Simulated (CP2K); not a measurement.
# PM6 run of C2H7ClOTi (SMILES [CH3][Ti]([CH3])([OH])[Cl])

What is the energy difference between two shapes of C2H7ClOTi at PM6? 

Program for the calculation: CP2K 2026.2.

1 further run of the same task is left out (it didn't finish).

### Step 1. Starting point

C2H7ClOTi: 12 atoms, total charge 0, spin state singlet. SMILES: `[CH3][Ti]([CH3])([OH])[Cl]`. Geometry: a rough force-field guess. This is one conformer, not always the lowest.

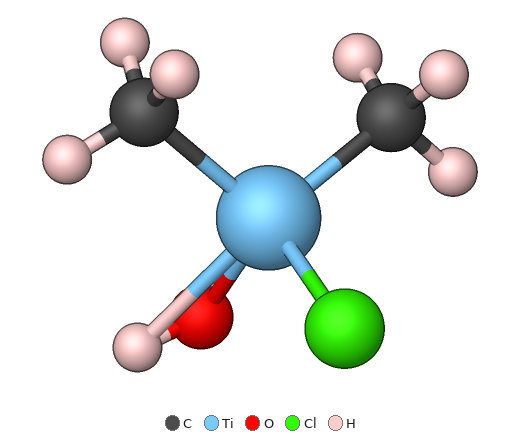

The structure, seen from a chosen angle (carbon dark grey, titanium blue, oxygen red, chlorine green, hydrogen pink).

### Step 2. Energy and forces at PM6

gas.inp reads:

```
&GLOBAL
  PROJECT_NAME gas
  RUN_TYPE ENERGY_FORCE
  PRINT_LEVEL MEDIUM
&END GLOBAL

&FORCE_EVAL
  METHOD Quickstep
  &DFT
    &QS
      METHOD PM6
      EPS_DEFAULT 1.0E-10
      &SE
        &COULOMB
          CUTOFF [angstrom] 50
          RC_RANGE [angstrom] 0
        &END COULOMB
        &EXCHANGE
          CUTOFF [angstrom] 50
          RC_RANGE [angstrom] 0
        &END EXCHANGE
      &END SE
    &END QS
    &POISSON
      PERIODIC NONE
      POISSON_SOLVER ANALYTIC
    &END POISSON
    &SCF
      SCF_GUESS ATOMIC
      EPS_SCF 1.0E-06
      MAX_SCF 80
      &DIAGONALIZATION
        ALGORITHM STANDARD
      &END DIAGONALIZATION
      &MIXING
        METHOD DIRECT_P_MIXING
        ALPHA 0.4
      &END MIXING
    &END SCF
    &PRINT
      &MOMENTS
        PERIODIC F
        REFERENCE COM
        MAX_MOMENT 1
      &END MOMENTS
      &MO ON
        ENERGIES T
        OCCUPATION_NUMBERS T
        NDIGITS 6
        &EACH
          QS_SCF 0
        &END EACH
        ADD_LAST NUMERIC
      &END MO
      &HIRSHFELD OFF
      &END HIRSHFELD
    &END PRINT
  &END DFT
  &SUBSYS
    &CELL
      ABC 16.1 15.8 16.2
      PERIODIC NONE
    &END CELL
    &COORD
      C     -1.485700     1.108100     0.278400
      Ti     0.253200     0.249200    -0.491600
      C      0.939800    -1.192200     0.906400
      O     -0.052700    -0.625000    -2.205000
      Cl     1.883700     1.890200    -0.828500
      H     -1.284400     1.810500     1.135000
      H     -1.974300     1.772800    -0.523900
      H     -2.202400     0.375800     0.576300
      H      1.470600    -0.654100     1.807000
      H      0.120900    -1.788800     1.325400
      H      1.691300    -1.865200     0.443500
      H      0.717000    -1.136500    -2.389000
    &END COORD
    &TOPOLOGY
      &CENTER_COORDINATES
      &END CENTER_COORDINATES
    &END TOPOLOGY
  &END SUBSYS
  &PRINT
    &FORCES ON
    &END FORCES
  &END PRINT
&END FORCE_EVAL
```

On the command line:

```
$ OMP_NUM_THREADS=1 cp2k.psmp -i gas.inp -o gas.out
```

Log:

```text
CP2K| version string:                                       CP2K version 2026.2
[...]
 GLOBAL| Method name                                                        CP2K
[...]
 GLOBAL| Run type                                                   ENERGY_FORCE
[...]
                             - Atoms:                                         12
[...]
                             - Spherical basis functions:                     37
[...]
 Number of electrons:                                                         32
[...]
     1 P_Mix/Diag. 0.40E+00    0.0     0.65530994       -28.4000699037 -2.84E+01
[...]
    29 DIIS/Diag.  0.92E-07    0.0     0.00000081       -35.1013782920 -9.39E-12
  *** SCF run converged in    29 steps ***
  Core-core repulsion energy [eV]:                           2036.18004822464536
  Core Hamiltonian energy [eV]:                             -1571.33439340620839
  Two-electron integral energy [eV]:                        -2840.00546683302446
  Electronic energy [eV]:                                   -2991.33712682272062
  Total energy [eV]:                                         -955.15707859807526
  Atomic reference energy [eV]:                               951.97488576578246
  Heat of formation [kcal/mol]:                               -73.38311583354486
[...]
 SE_DIPOLE| Moment [Debye]          0.36274684       1.67091079      -1.26251244
 SE_DIPOLE| Derivative [a.u.]       0.00000000       0.00000000       0.00000000
 ENERGY| Total FORCE_EVAL ( QS ) energy [hartree]            -35.101378292010097
 FORCES| Atomic forces [hartree/bohr]
 FORCES|   Atom     x               y               z               |f|
 FORCES|      1  1.99832733E-02  2.64208268E-02 -1.73215507E-02   3.73821805E-02
 FORCES|      2 -1.32846309E-02  8.99154605E-04  6.70358626E-03   1.49073125E-02
 FORCES|      3  1.47763302E-02  2.75034009E-02  2.42599684E-03   3.13155305E-02
 FORCES|      4  1.23524439E-02  2.18445390E-02  4.43370187E-02   5.09464227E-02
 FORCES|      5 -2.00068145E-02 -2.15105762E-02  4.33837424E-03   2.96951007E-02
 FORCES|      6  1.26217062E-03 -8.80602922E-03 -6.79504286E-03   1.11942768E-02
 FORCES|      7  1.07839626E-02 -1.31462006E-02  9.62503790E-03   1.95386231E-02
 FORCES|      8 -7.56222782E-03 -1.34564258E-02  4.03085780E-03   1.59533852E-02
 FORCES|      9 -1.52830035E-02 -1.11256647E-02 -2.58977176E-02   3.20631001E-02
 FORCES|     10 -2.00774836E-03  1.64992970E-03 -2.26330822E-03   3.44614068E-03
 FORCES|     11 -4.34516554E-03  3.71758828E-03  1.85320217E-03   6.01126313E-03
 FORCES|     12  3.33141003E-03 -1.39905427E-02 -2.10364545E-02   2.54826607E-02
 FORCES| Sum     0.00000000E+00 -5.86336535E-16 -1.42247325E-16
[...]
```

Run time: 1.1 s. Hardware: 1 thread of Intel Xeon Platinum 8259CL at 2.50GHz (Skylake/Cascade Lake), shared host; peak memory 0.19 GiB.

### Step 3. The distorted shape, same level

mol.inp reads:

```
&FORCE_EVAL
 METHOD QS
 &DFT
  ! Quickstep
  &QS
   METHOD PM6
   EPS_DEFAULT 1.0E-10
   &SE
    &COULOMB
     CUTOFF [angstrom] 50
     RC_RANGE [angstrom] 0
    &END COULOMB
    &EXCHANGE
     CUTOFF [angstrom] 50
     RC_RANGE [angstrom] 0
    &END EXCHANGE
   &END SE
  &END QS
  ! isolated system
  &POISSON
   PERIODIC NONE
   POISSON_SOLVER ANALYTIC
  &END POISSON
  ! self-consistent field
  &SCF
   SCF_GUESS ATOMIC
   EPS_SCF 1.0E-06
   MAX_SCF 80
   &DIAGONALIZATION
    ALGORITHM STANDARD
   &END DIAGONALIZATION
   &MIXING
    METHOD DIRECT_P_MIXING
    ALPHA 0.4
   &END MIXING
  &END SCF
  &PRINT
   &MOMENTS
    PERIODIC F
    REFERENCE COM
    MAX_MOMENT 1
   &END MOMENTS
   &MO ON
    ENERGIES T
    OCCUPATION_NUMBERS T
    NDIGITS 6
    &EACH
     QS_SCF 0
    &END EACH
    ADD_LAST NUMERIC
   &END MO
   &HIRSHFELD OFF
   &END HIRSHFELD
  &END PRINT
 &END DFT
 &SUBSYS
  ! vacuum box
  &CELL
   ABC 16.2 15.9 16.1
   PERIODIC NONE
  &END CELL
  &COORD
   C     -1.496125     1.013768     0.231013
   Ti     0.318472     0.129168    -0.481327
   C      0.772103    -1.264742     0.827801
   O      0.023626    -0.577358    -2.221198
   Cl     1.864111     1.897237    -0.714011
   H     -1.251351     1.908225     1.227712
   H     -1.993506     1.780582    -0.552750
   H     -2.318704     0.432341     0.583863
   H      1.508008    -0.540417     1.865800
   H      0.064134    -1.708518     1.291227
   H      1.665243    -1.987997     0.375836
   H      0.864610    -1.171201    -2.229264
  &END COORD
  &TOPOLOGY
   &CENTER_COORDINATES
   &END CENTER_COORDINATES
  &END TOPOLOGY
 &END SUBSYS
 ! extra output
 &PRINT
  &FORCES ON
  &END FORCES
 &END PRINT
&END FORCE_EVAL

&GLOBAL
 PROJECT_NAME mol
 RUN_TYPE ENERGY_FORCE
 PRINT_LEVEL MEDIUM
&END GLOBAL
```

On the command line:

```
$ OMP_NUM_THREADS=1 cp2k.psmp -i mol.inp -o mol.out
```

Log:

```text
CP2K| version string:                                       CP2K version 2026.2
[...]
 GLOBAL| Method name                                                        CP2K
[...]
 GLOBAL| Run type                                                   ENERGY_FORCE
[...]
                             - Atoms:                                         12
[...]
                             - Spherical basis functions:                     37
[...]
 Number of electrons:                                                         32
[...]
     1 P_Mix/Diag. 0.40E+00    0.0     0.64058854       -28.5841093517 -2.86E+01
[...]
    28 DIIS/Diag.  0.68E-07    0.0     0.00000041       -35.0131693146 -5.20E-12
  *** SCF run converged in    28 steps ***
  Core-core repulsion energy [eV]:                           2031.18222765741893
  Core Hamiltonian energy [eV]:                             -1563.31324540272976
  Two-electron integral energy [eV]:                        -2841.25154501871748
  Electronic energy [eV]:                                   -2983.93901791208827
  Total energy [eV]:                                         -952.75679025466980
  Atomic reference energy [eV]:                               951.97488576578246
  Heat of formation [kcal/mol]:                               -18.03114729456665
[...]
 SE_DIPOLE| Moment [Debye]         -0.57313468       2.37757977      -2.35632788
 SE_DIPOLE| Derivative [a.u.]       0.00000000       0.00000000       0.00000000
 ENERGY| Total FORCE_EVAL ( QS ) energy [hartree]            -35.013169314618153
 FORCES| Atomic forces [hartree/bohr]
 FORCES|   Atom     x               y               z               |f|
 FORCES|      1  2.37204528E-02  8.08532443E-02  1.92863204E-02   8.64399743E-02
 FORCES|      2 -3.44005537E-02  3.77698008E-02  1.47199399E-02   5.31660848E-02
 FORCES|      3  1.38805008E-01  5.34891387E-02  5.30630926E-03   1.48849169E-01
 FORCES|      4  2.54623409E-02 -2.96117573E-05  2.57229765E-02   3.61939664E-02
 FORCES|      5 -1.63261588E-02 -2.22434305E-02  2.85452526E-03   2.77391776E-02
 FORCES|      6 -7.39134833E-03 -5.86788508E-02 -6.03969065E-02   8.45318040E-02
 FORCES|      7  2.36068240E-02 -2.97734848E-02  2.14012464E-02   4.36091261E-02
 FORCES|      8 -1.79356144E-03 -1.06351871E-02  3.51245704E-03   1.13429018E-02
 FORCES|      9 -4.84226155E-02 -3.91576505E-02 -7.03293412E-02   9.39376789E-02
 FORCES|     10 -5.15969294E-02 -3.84561229E-02  3.46635876E-02   7.30936442E-02
 FORCES|     11 -3.91873083E-02  2.78807764E-02  1.92001933E-02   5.17844595E-02
 FORCES|     12 -1.24761503E-02 -1.01862171E-03 -1.59413080E-02   2.02686264E-02
 FORCES| Sum     4.99600361E-16  9.71445147E-16  5.34294831E-16
[...]
```

Run time: 1.1 s. Hardware: 1 thread of Intel Xeon Platinum 8259CL at 2.50GHz (Skylake/Cascade Lake), shared host; peak memory 0.19 GiB.

### Step 4. Summary of results

Level: PM6.

| quantity | value |
| --- | --- |
| first shape: total energy | -35.10138 Eh |
| first shape: dipole moment | 2.13 D |
| first shape: HOMO energy | -9.73 eV |
| first shape: heat of formation at this unrelaxed shape | -73.4 kcal/mol |
| first shape: largest force on an atom | 2.620 eV/Å |
| distorted shape: total energy | -35.01317 Eh |
| distorted shape: dipole moment | 3.40 D |
| distorted shape: HOMO energy | -9.73 eV |
| distorted shape: heat of formation at this unrelaxed shape | -18.0 kcal/mol |
| distorted shape: largest force on an atom | 7.654 eV/Å |
| energy change with the atoms displaced | 2.400 eV |

What this shows: With the atoms displaced the energy rises by 2.40 eV (55 kcal/mol). The first shape isn't relaxed at this level, so the change isn't measured from a minimum. The largest force (first shape) is 2.62 eV/Å: the shape isn't a stationary point for this species at this level.
